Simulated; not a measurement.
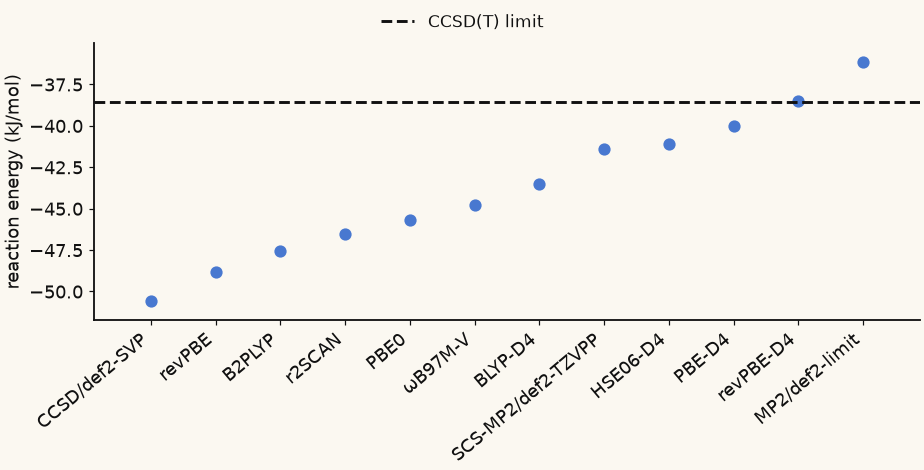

Electronic reaction energy of GaBSiH₆S (B[S][GaH][SiH3]) + HCl (Cl) → GaSiH₄Cl ([SiH3][GaH][Cl]) + BH₃S (BS) (SMILES in brackets) at several levels (functionals in def2-TZVPP unless a basis is named), isolated molecules at PBE0-D4 triple-zeta geometries, minima by their frequencies, no zero-point or thermal terms. The line is frozen-core CCSD(T) at the basis limit (MP2 extrapolated from triple and quadruple zeta, plus CCSD(T) less MP2 in a smaller set). B2PLYP holds a correlation term that converges slowly with the basis, so part of the distance to the limit is basis error. No dispersion term is added to revPBE, B2PLYP, r2SCAN and PBE0. The distance of CCSD/def2-SVP and SCS-MP2/def2-TZVPP to the limit includes basis error.

What do zero-point energy and temperature add?

Zero-point change 3.9 kJ/mol; at 298.15 K and 1 bar the CCSD(T) limit plus thermal terms gives an enthalpy of reaction of −37.1 and a free energy of −45.4 kJ/mol (harmonic PBE0-D4 modes, ideal gas).

Give the values.

```csv
level,kJ/mol,less CCSD(T) limit
CCSD/def2-SVP,−50.6,−12.0
revPBE,−48.8,−10.2
B2PLYP,−47.5,−9.0
r2SCAN,−46.6,−8.0
PBE0,−45.7,−7.1
ωB97M-V,−44.8,−6.2
BLYP-D4,−43.5,−5.0
SCS-MP2/def2-TZVPP,−41.4,−2.8
HSE06-D4,−41.1,−2.5
PBE-D4,−40.0,−1.4
revPBE-D4,−38.5,0.1
MP2/def2-limit,−36.2,2.4
CCSD(T) limit,−38.6,0.0
```

Known limits of this run: no scalar relativity up to krypton; outer-core shells are correlated without core-valence functions, which makes the correlated values less sure; one conformer of each flexible molecule.
